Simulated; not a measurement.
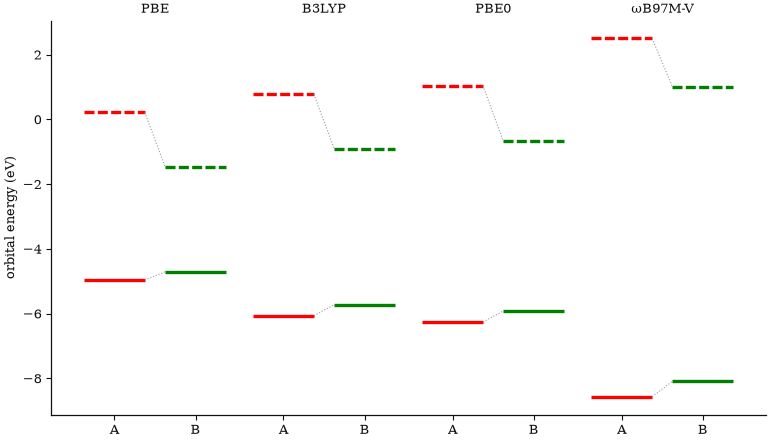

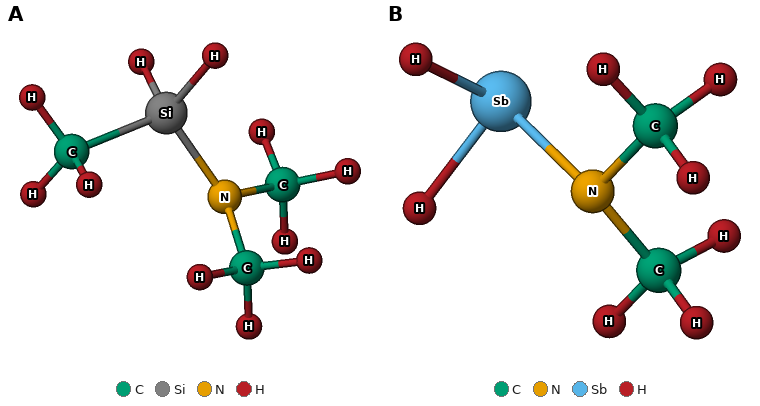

One change: A, C₃H₁₁NSi (SMILES C[SiH2]N(C)C), becomes B, C₂H₈NSb (SMILES C[N](C)[SbH2]). CH₅Si (bound through Si) on N is replaced by SbH₂. HOMO (solid) and LUMO (dashed) computed in def2-TZVPP at PBE0-D4/def2-TZVP geometries, both minima by their frequencies, gas phase. Empty levels above zero depend strongly on the basis.

Question: What does the change do to HOMO and LUMO?

Answer: PBE: the HOMO rises by 0.25 eV, the LUMO falls by 1.67 eV, and the separation goes from 5.17 to 3.25 eV. B3LYP: the HOMO rises by 0.33 eV, the LUMO falls by 1.68 eV, and the separation goes from 6.83 to 4.82 eV. PBE0: the HOMO rises by 0.34 eV, the LUMO falls by 1.72 eV, and the separation goes from 7.29 to 5.24 eV. ωB97M-V: the HOMO rises by 0.47 eV, the LUMO falls by 1.49 eV, and the separation goes from 11.06 to 9.10 eV.

Question: Do the functionals agree on the effect?

Answer: They agree on the direction for both levels; the HOMO shift lies between 0.25 and 0.47 eV and the LUMO shift between −1.72 and −1.49 eV, while the separations themselves differ by up to 5.9 eV between functionals.

Note: core potentials past krypton; spin-orbit coupling is left out, and with Sb it can shift these values; one conformer of each flexible molecule.
